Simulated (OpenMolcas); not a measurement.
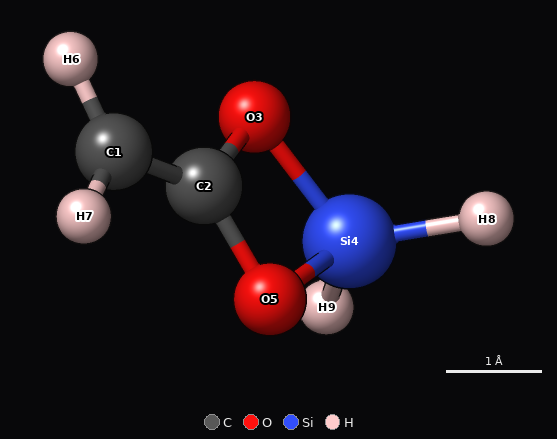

Figure 1. The input geometry (ball-and-stick view, seen at a tilt; atoms are numbered from 1 in the order of the input). Bond lengths as drawn: C–C 1.32 Å, C–H 1.08 Å, C–O 1.38 Å, H–Si 1.48 Å and O–Si 1.68 Å.

## Single-point calculation of C₂H₄O₂Si (charge +1) (part 1 of 3)

The run: single-point calculation of C₂H₄O₂Si, charge +1, multiplicity 2. Method and program: ROMP2/cc-pVDZ, ROHF (OpenMolcas 26.06).

The geometry is that of the parent species in another charge or spin state. The geometry comes from this level: PBE0-D4/def2-TZVP.

**The input**
```
&GATEWAY
 BasLib
 $CurrDir
 Coord
 9
 angstrom
 C        0.527300       1.358500      -1.129600
 C        0.157300       0.383100      -0.322900
 O       -0.585200       0.473600       0.838200
 Si      -0.440000      -1.190500       0.978300
 O        0.421700      -0.967300      -0.442100
 H        0.243100       2.374800      -0.904500
 H        1.111300       1.132600      -2.008400
 H       -1.701100      -1.949600       0.840800
 H        0.354100      -1.661500       2.132900
 Basis
 cc-pVDZ
 Group
 NoSym

&SEWARD

&SCF
 UHF
 Charge
 1
 Spin
 2
 Thresholds
 1e-10 1e-07 1e-07 1e-05
 PrOrbitals
 1 1

&RASSCF
 FileOrb
 $Project.UnaOrb
 Spin
 2
 Nactel
 1 0 0
 Inactive
 22
 Ras2
 1
 OutOrbitals
 Canonical
 OrbListing
 Nothing

&CASPT2
 IPEA
 0.0
 Frozen
 9
```

Hardware: 1 thread of Intel Xeon (Granite Rapids), 64 GiB of memory available, shared host.

Run as:
```bash
export MOLCAS_MEM=1860
pymolcas test.input > test.log
```

**Output**
```
--- Start Module: gateway ---

                                              &GATEWAY

                       available to each process: 1.9 GB of memory, 1 thread

 Basis Set     1 Label: C.CC-PVDZ
 Basis set is read from library:.
 basistype.tbl is not found

 Basis Set     2 Label: O.CC-PVDZ
 Basis set is read from library:.
 basistype.tbl is not found

 Basis Set     3 Label: SI.CC-PVDZ
 Basis set is read from library:.
 basistype.tbl is not found

 Basis Set     4 Label: O.CC-PVDZ
 Basis set is read from library:.
 basistype.tbl is not found

 Basis Set     5 Label: H.CC-PVDZ
 Basis set is read from library:.
 basistype.tbl is not found

++    Symmetry information:
      ---------------------

                    Character Table for C1

                             E
                    a        1  x, y, xy, Rz, z, xz, Ry, yz, Rx, I
--

++    Basis set information:
      ----------------------

      Basis set label: C.CC-PVDZ.........

      Electronic valence basis set:
      ------------------
      Associated Effective Charge   6.000000 au
      Associated Actual Charge      6.000000 au
      Nuclear Model: Point charge

      Shell  nPrim  nBasis  Cartesian Spherical Contaminant
         s       9       3        X
         p       4       2        X
         d       1       1                 X

      Basis set label: O.CC-PVDZ.........

      Electronic valence basis set:
      ------------------
      Associated Effective Charge   8.000000 au
      Associated Actual Charge      8.000000 au
      Nuclear Model: Point charge

      Shell  nPrim  nBasis  Cartesian Spherical Contaminant
         s       9       3        X
         p       4       2        X
         d       1       1                 X

      Basis set label: SI.CC-PVDZ.........

      Electronic valence basis set:
      ------------------
      Associated Effective Charge  14.000000 au
      Associated Actual Charge     14.000000 au
      Nuclear Model: Point charge

      Shell  nPrim  nBasis  Cartesian Spherical Contaminant
         s      12       4        X
         p       8       3        X
         d       1       1                 X

      Basis set label: O.CC-PVDZ.........

      Electronic valence basis set:
      ------------------
      Associated Effective Charge   8.000000 au
      Associated Actual Charge      8.000000 au
      Nuclear Model: Point charge

      Shell  nPrim  nBasis  Cartesian Spherical Contaminant
         s       9       3        X
         p       4       2        X
         d       1       1                 X

      Basis set label: H.CC-PVDZ.........

      Electronic valence basis set:
      ------------------
      Associated Effective Charge   1.000000 au
      Associated Actual Charge      1.000000 au
      Nuclear Model: Point charge

      Shell  nPrim  nBasis  Cartesian Spherical Contaminant
         s       4       2        X
         p       1       1        X
--

++    Molecular structure info:
      -------------------------

                    ************************************************
                    **** Cartesian Coordinates / bohr, angstrom ****
                    ************************************************

     Center  Label                x              y              z                     x              y              z
        1      C1               0.996453       2.567193      -2.134635              0.527300       1.358500      -1.129600
        2      C2               0.297254       0.723954      -0.610193              0.157300       0.383100      -0.322900
        3      O3              -1.105868       0.894974       1.583968             -0.585200       0.473600       0.838200
        4      SI4             -0.831479      -2.249719       1.848719             -0.440000      -1.190500       0.978300
        5      O5               0.796898      -1.827932      -0.835448              0.421700      -0.967300      -0.442100
        6      H6               0.459392       4.487722      -1.709257              0.243100       2.374800      -0.904500
        7      H7               2.100053       2.140304      -3.795326              1.111300       1.132600      -2.008400
        8      H8              -3.214613      -3.684210       1.588882             -1.701100      -1.949600       0.840800
        9      H9               0.669152      -3.139780       4.030597              0.354100      -1.661500       2.132900

                    ***************************************
                    *    InterNuclear Distances / bohr    *
                    ***************************************

               1 C1            2 C2            3 O3            4 SI4           5 O5            6 H6
    1 C1       0.000000
    2 C2       2.492054        0.000000
    3 O3       4.587382        2.610046        0.000000
    4 SI4      6.512379        4.020325        3.167724        0.000000
    5 O5       4.587465        2.610078        4.109539        3.167691        0.000000
    6 H6       2.039071        3.924306        5.118907        7.727784        6.384742        0.000000
    7 H7       2.039133        3.924437        6.384793        7.727964        5.119178        3.543137
    8 H8       8.407002        6.049880        5.041405        2.793672        5.041365        9.547592
    9 H9       8.407541        6.050097        5.041421        2.793688        5.041394        9.548230

               7 H7            8 H8            9 H9
    7 H7       0.000000
    8 H8       9.547792        0.000000
    9 H9       9.548394        4.619741        0.000000

                    *******************************************
                    *    InterNuclear Distances / angstrom    *
                    *******************************************

               1 C1            2 C2            3 O3            4 SI4           5 O5            6 H6
    1 C1       0.000000
    2 C2       1.318738        0.000000
    3 O3       2.427538        1.381177        0.000000
    4 SI4      3.446203        2.127465        1.676288        0.000000
    5 O5       2.427582        1.381194        2.174674        1.676270        0.000000
    6 H6       1.079030        2.076653        2.708809        4.089367        3.378660        0.000000
    7 H7       1.079063        2.076723        3.378687        4.089462        2.708953        1.874947
    8 H8       4.448794        3.201459        2.667796        1.478348        2.667775        5.052368
    9 H9       4.449079        3.201574        2.667805        1.478356        2.667791        5.052706

               7 H7            8 H8            9 H9
    7 H7       0.000000
    8 H8       5.052474        0.000000
    9 H9       5.052793        2.444662        0.000000

                    **************************************
                    *    Valence Bond Angles / degree    *
                    **************************************
                          Atom centers                 Phi
                      2 C2       1 C1       6 H6       119.68
                      2 C2       1 C1       7 H7       119.68
                      6 H6       1 C1       7 H7       120.64
                      1 C1       2 C2       3 O3       128.07
                      1 C1       2 C2       5 O5       128.07
                      3 O3       2 C2       5 O5       103.86
                      8 H8       4 SI4      9 H9       111.55

           ***************************************************************
           *              Valence Dihedral Angles / degree               *
           ***************************************************************
                    Atom centers                       Phi1     Phi2     Theta
           3 O3       2 C2       1 C1       6 H6        128.07   119.68     0.00
           3 O3       2 C2       1 C1       7 H7        128.07   119.68  -180.00
           5 O5       2 C2       1 C1       6 H6        128.07   119.68   179.99
           5 O5       2 C2       1 C1       7 H7        128.07   119.68    -0.01
--

            Nuclear Potential Energy            231.12895812 au

--- Stop Module: gateway /rc=_RC_ALL_IS_WELL_ ---

--- Start Module: seward ---

                                              &SEWARD

                       available to each process: 1.9 GB of memory, 1 thread

               SEWARD will generate:
                  Multipole Moment integrals up to order  2
                  Kinetic Energy integrals
                  Nuclear Attraction integrals (point charge)
                  One-Electron Hamiltonian integrals
                  Velocity integrals
                  Orbital angular momentum around ( -0.1439  -0.4383   0.3508 )
                  Velocity quadrupole around ( -0.1439  -0.4383   0.3508 )
                  Two-Electron Repulsion integrals

                   Integrals are discarded if absolute value <: 1.00E-14
                   Integral cutoff threshold is set to       <: 1.00E-16

            Nuclear Potential Energy            231.12895812 au

      Basis set specifications :
      Symmetry species         a
      Basis functions           94

--- Stop Module: seward /rc=_RC_ALL_IS_WELL_ ---
--- Module seward spent 2 seconds ---

--- Start Module: scf ---

                                                &SCF

                       available to each process: 1.9 GB of memory, 1 thread

++    Input section:
      --------------

      Header of the integral files:

      Cartesian coordinates in angstrom:
      -----------------------------------------------------
      No.  Label        X            Y            Z
      -----------------------------------------------------
       1   C1         0.52730000   1.35850000  -1.12960000
       2   C2         0.15730000   0.38310000  -0.32290000
       3   O3        -0.58520000   0.47360000   0.83820000
       4   SI4       -0.44000000  -1.19050000   0.97830000
       5   O5         0.42170000  -0.96730000  -0.44210000
       6   H6         0.24310000   2.37480000  -0.90450000
       7   H7         1.11130000   1.13260000  -2.00840000
       8   H8        -1.70110000  -1.94960000   0.84080000
       9   H9         0.35410000  -1.66150000   2.13290000
      -----------------------------------------------------
      Nuclear repulsion energy =  231.12895812
--

++    Orbital specifications:
      -----------------------

      Symmetry species               1
                                     a
      Frozen orbitals                0
      Start temperature = 0.500
      End temperature   = 0.010
      Temperature Factor= 0.460
      Deleted orbitals               0
      Total number of orbitals      94
      Number of basis functions     94
--

      Molecular charge                           1.000

++    Optimization specifications:
      ----------------------------

      SCF Algorithm: Conventional USCF
      D(i)-D(i-1) density differences are used
      Number of density matrices in core                 5
      Maximum number of NDDO SCF iterations            400
      Maximum number of HF SCF iterations              400
      Threshold for SCF energy change             1.00E-10
      Threshold for density matrix                1.00E-07
      Threshold for Fock matrix                   1.00E-07
      Threshold for linear dependence             1.00E-09
      Threshold at which DIIS is turned on        1.50E-01
      Maximum depth in the DIIS procedure                5
      Maximum depth in the BFGS Hessian update          30
      Threshold at which QNR/C2DIIS is turned on  7.50E-02
      Threshold for Norm(delta) (QNR/C2DIIS)      1.00E-05
      All orbitals punched on: UHFORB
--

      Input vectors read from INPORB
      Orbital file label: *Guess orbitals

++ Convergence information
                               UHF SCF        iterations: Energy and convergence statistics

Iter     Tot. SCF        One-elec.       Two-elec.     Energy      Max Dij or  Max Fij      DNorm      TNorm      AccCon     Time
         Energy          Energy          Energy        Change      Delta Norm                                                in Sec.
   1  -507.833631781 -1145.316619100   406.354029203   0.00E+00    1.42E-01*   4.45E-01*    1.38E+01   1.78E+02   None         0.
   2  -510.869645097 -1164.604119217   422.605516005  -3.04E+00*   5.80E-01*   6.43E-01*    1.61E+01   1.81E+02   EDIIS        0.
   3  -504.969069203 -1130.253542556   394.155515237   5.90E+00*   9.65E-02*   3.87E-01*    1.93E+01   1.76E+02   EDIIS        0.
   4  -516.247666016 -1160.276922812   412.900298680  -1.13E+01*   1.67E-01*   7.66E-02*    1.23E+01   1.80E+02   EDIIS        0.
   5  -516.433516014 -1160.407938002   412.845463872  -1.86E-01*   9.97E-02*   9.61E-02*    1.24E+00   1.80E+02   EDIIS        0.
   6  -516.451239544 -1160.070998634   412.490800974  -1.77E-02*   7.75E-02*   4.40E-02*    8.49E-01   1.80E+02   EDIIS        0.
   7  -516.454961668 -1160.350903201   412.766983416  -3.72E-03*   3.17E-02*   1.59E-02*    4.02E-01   1.80E+02   EDIIS        0.

       Fermi aufbau procedure completed!
      nOcc(alpha)=   23
      nOcc(beta) =   22
```
